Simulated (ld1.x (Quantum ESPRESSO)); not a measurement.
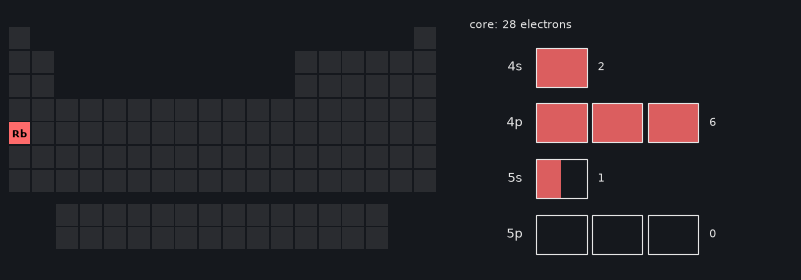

Fig. 1: Left, the place of rubidium in the periodic table; right, the valence shells of the reference configuration: a box for each of the 2l + 1 orbitals, shaded by the share of the shell that is filled, with the electron count at the right.

## Pseudopotential generation for Rb

- system: rubidium (Rb, Z = 37), core [Ar] 3d10, reference valence 4s2 4p6 5s1 5p0, valence charge 9.
- method: PAW potential, PBE, fully relativistic, made with ld1.x (Quantum ESPRESSO) 7.5

The input:
```
 &input
   title='Rb', zed=37., rel=2, dft='PBE', iswitch=3,
   config='[Kr] 4d-2 5s1 5p0', rel_dist='average',
   nld=5, rlderiv=2.60, eminld=-4.0, emaxld=5.0, deld=0.02
 /
 &inputp
   pseudotype=3, lpaw=.true., tm=.true., lloc=-1, rcloc=1.90,
   nlcc=.true., rcore=1.55,
   which_augfun='PSQ', rmatch_augfun_nc=.true.,
   file_pseudopw='Rb.UPF', file_wfcaegen='ae.wfc', file_wfcncgen='nc.wfc', file_beta='beta', file_chi='chi', file_wfcusgen='us.wfc'
 /
6
4S  1  0   2.00   0.00  1.90  2.25  0.0
5S  2  0   1.00   0.00  1.90  2.25  0.0
4P  2  1   6.00   0.00  2.35  2.40  0.0
5P  3  1   0.00   0.00  2.35  2.40  0.0
4D  3  2  -2.00   0.45  1.85  1.95  0.0
4D  3  2  -2.00   1.35  1.85  1.95  0.0
 &test
   configts(1)='4s2 4p6 5s1 5p0'
 /
```

Hardware: 1 CPU thread, shared host.

Command:
```bash
ld1.x < Rb.in > Rb.out
```

The program's output:
```
     Program LD1 v.7.5
     --------------------------- All-electron run ----------------------------

     Rb
     dirac relativistic calculation

     atomic number is 37.00
     dft =PBE   lsd =0 sic =0 latt =0  beta=0.20 tr2=1.0E-14
     Exchange-correlation= PBE
                           (   1   4   3   4   0   0   0)
     mesh =1219 r(mesh) = 100.89517 a.u. xmin = -7.00 dx = 0.01250
     1 Ry =  13.60569312 eV, c = 137.03599908

     n l j   nl                  e(Ry)          e(Ha)          e(eV)
     Spin orbit split results
     1 0 0.5 1S 1( 2.00)     -1104.5396      -552.2698    -15028.0264
     2 0 0.5 2S 1( 2.00)      -147.5230       -73.7615     -2007.1531
     2 1 0.5 2P 1( 2.00)      -133.7981       -66.8990     -1820.4154
     2 1 1.5 2P 1( 4.00)      -129.3305       -64.6653     -1759.6314
     3 0 0.5 3S 1( 2.00)       -21.8922       -10.9461      -297.8587
     3 1 0.5 3P 1( 2.00)       -16.9756        -8.4878      -230.9653
     3 1 1.5 3P 1( 4.00)       -16.3046        -8.1523      -221.8351
     4 0 0.5 4S 1( 2.00)        -2.3432        -1.1716       -31.8807
     4 1 0.5 4P 1( 2.00)        -1.2168        -0.6084       -16.5559
     4 1 1.5 4P 1( 4.00)        -1.1523        -0.5761       -15.6773
     3 2 1.5 3D 1( 4.00)        -7.7052        -3.8526      -104.8342
     3 2 2.5 3D 1( 6.00)        -7.5913        -3.7956      -103.2843
     5 0 0.5 5S 1( 1.00)        -0.1640        -0.0820        -2.2313
     5 1 0.5 5P 1( 0.00)        -0.0565        -0.0282        -0.7687
     5 1 1.5 5P 1( 0.00)        -0.0543        -0.0272        -0.7393
     Averaged results
     1 0     1S 1( 2.00)     -1104.5396      -552.2698    -15028.0264
     2 0     2S 1( 2.00)      -147.5230       -73.7615     -2007.1531
     2 1     2P 1( 6.00)      -130.8197       -65.4099     -1779.8927
     3 0     3S 1( 2.00)       -21.8922       -10.9461      -297.8587
     3 1     3P 1( 6.00)       -16.5283        -8.2641      -224.8785
     4 0     4S 1( 2.00)        -2.3432        -1.1716       -31.8807
     4 1     4P 1( 6.00)        -1.1738        -0.5869       -15.9702
     3 2     3D 1(10.00)        -7.6368        -3.8184      -103.9043
     5 0     5S 1( 1.00)        -0.1640        -0.0820        -2.2313
     5 1     5P 1( 0.00)        -0.0551        -0.0275        -0.7491

     final scf error:  3.8E-15 reached in  35 iterations

     Etot =   -5962.910185 Ry,   -2981.455092 Ha,  -81129.526094 eV

     Ekin =    6132.790262 Ry,    3066.395131 Ha,   83440.862293 eV
     Encl =  -14397.644996 Ry,   -7198.822498 Ha, -195889.939512 eV
     Eh   =    2503.552730 Ry,    1251.776365 Ha,   34062.570166 eV
     Exc  =    -201.608181 Ry,    -100.804090 Ha,   -2743.019042 eV

     normalization and overlap integrals

     s(1S/1S) =  1.000000  <r> =   0.0403  <r2> =    0.0022  r(max) =   0.0264
     s(2S/2S) =  1.000000  <r> =   0.1776  <r2> =    0.0372  r(max) =   0.1498
     s(2P/2P) =  1.000000  <r> =   0.1523  <r2> =    0.0285  r(max) =   0.1181
     s(2P/2P) =  1.000000  <r> =   0.1563  <r2> =    0.0299  r(max) =   0.1211
     s(3S/3S) =  1.000000  <r> =   0.5104  <r2> =    0.2994  r(max) =   0.4500
     s(3P/3P) =  1.000000  <r> =   0.5116  <r2> =    0.3062  r(max) =   0.4389
     s(3P/3P) =  1.000000  <r> =   0.5221  <r2> =    0.3186  r(max) =   0.4500
     s(4S/4S) =  1.000000  <r> =   1.4557  <r2> =    2.4181  r(max) =   1.2543
     s(4P/4P) =  1.000000  <r> =   1.7007  <r2> =    3.3609  r(max) =   1.4037
     s(4P/4P) =  1.000000  <r> =   1.7396  <r2> =    3.5186  r(max) =   1.4392
     s(3D/3D) =  1.000000  <r> =   0.5231  <r2> =    0.3355  r(max) =   0.3922
     s(3D/3D) =  1.000000  <r> =   0.5269  <r2> =    0.3402  r(max) =   0.3922
     s(5S/5S) =  1.000000  <r> =   5.2468  <r2> =   31.6833  r(max) =   4.3780
     s(5P/5P) =  1.000000  <r> =   7.5191  <r2> =   65.4565  r(max) =   6.1354
     s(5P/5P) =  1.000000  <r> =   7.6460  <r2> =   67.6393  r(max) =   6.2126

     ------------------------ End of All-electron run ------------------------

     --------------------- Generating PAW atomic setup --------------------

      Generating local potential from pseudized AE potential:
      Matching radius rcloc =   1.9000

      Local pseudo, rcloc= 1.895 Estimated cut-off energy=     6.94 Ry

      Computing core charge for nlcc:

       r > 1.55 : true rho core
       r < 1.55 : rho core = a sin(br)/r    a=   0.37  b=   1.83

      Integrated core pseudo-charge :   0.36

     Fully relativistic calculation: |psi|^2

     Wfc 4S LC norm =  0.99984508 SC norm =  0.00015449 missing  0.00000043
     Speed at rcutus      0.430 a.u.,  v/c =  0.003138,  (v/c)^2 = -0.00000984

     Wfc 5S LC norm =  0.99998813 SC norm =  0.00001076 missing  0.00000111
     Speed at rcutus      0.199 a.u.,  v/c =  0.001451,  (v/c)^2 =  0.00000210

     Wfc 4P LC norm =  0.99988478 SC norm =  0.00011493 missing  0.00000029
     Speed at rcutus      0.030 a.u.,  v/c =  0.000216,  (v/c)^2 =  0.00000005

     Wfc 4P LC norm =  0.99988934 SC norm =  0.00010899 missing  0.00000167
     Speed at rcutus      0.137 a.u.,  v/c =  0.001002,  (v/c)^2 =  0.00000100

     Wfc 5P LC norm =  0.99999457 SC norm =  0.00000438 missing  0.00000105
     Speed at rcutus      0.044 a.u.,  v/c =  0.000324,  (v/c)^2 =  0.00000010

     Wfc 5P LC norm =  0.99999471 SC norm =  0.00000397 missing  0.00000133
     Speed at rcutus      0.032 a.u.,  v/c =  0.000234,  (v/c)^2 =  0.00000005
      Wfc-us  4S rcutus= 2.257  Estimated cut-off energy=    10.54 Ry
      Wfc-us  5S rcutus= 2.257  Estimated cut-off energy=    21.05 Ry
      Wfc-us  4D rcutus= 1.943  Estimated cut-off energy=    29.28 Ry
      Wfc-us  4D rcutus= 1.943  Estimated cut-off energy=    29.25 Ry
      Wfc-us  4D rcutus= 1.943  Estimated cut-off energy=    31.14 Ry
      Wfc-us  4D rcutus= 1.943  Estimated cut-off energy=    31.09 Ry

 %%%%%%%%%%%%%%%%%%%%%%%%%%%%%%%%%%%%%%%%%%%%%%%%%%%%%%%%%%%%%%%%%%%%%%%%%%%%%%
     Error in routine invmat (3):
     error in DGETRF
 %%%%%%%%%%%%%%%%%%%%%%%%%%%%%%%%%%%%%%%%%%%%%%%%%%%%%%%%%%%%%%%%%%%%%%%%%%%%%%

     stopping ...
```

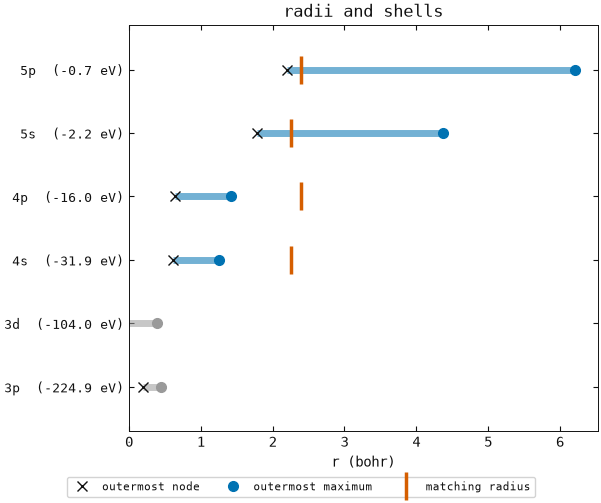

Fig. 2: Outer shells of the all-electron reference atom: each bar runs from the outermost node (or the nucleus) to the outermost maximum of u(r); the tick is the radius chosen for the pseudo-wave. Shells without a tick have no pseudo-wave of their own. Levels, nodes and maxima are from ld1.x, scalar-relativistic.

- Radii against the shells: 4s: 2.25 bohr, outside the maximum; 4p: 2.40 bohr, outside the maximum; 5s: 2.25 bohr, between node and maximum; 5p: 2.40 bohr, between node and maximum.

Outcome:

| quantity | value |
| --- | --- |
| outcome | ended with an error |

Diagnosis:

The generator stopped with the message “invmat: error in DGETRF”. In words: the matrix B = ⟨φ|χ⟩ of the projectors is singular.

Time and hardware: the run behind this lasted 0.12 s of wall time on one thread (processor not recorded).
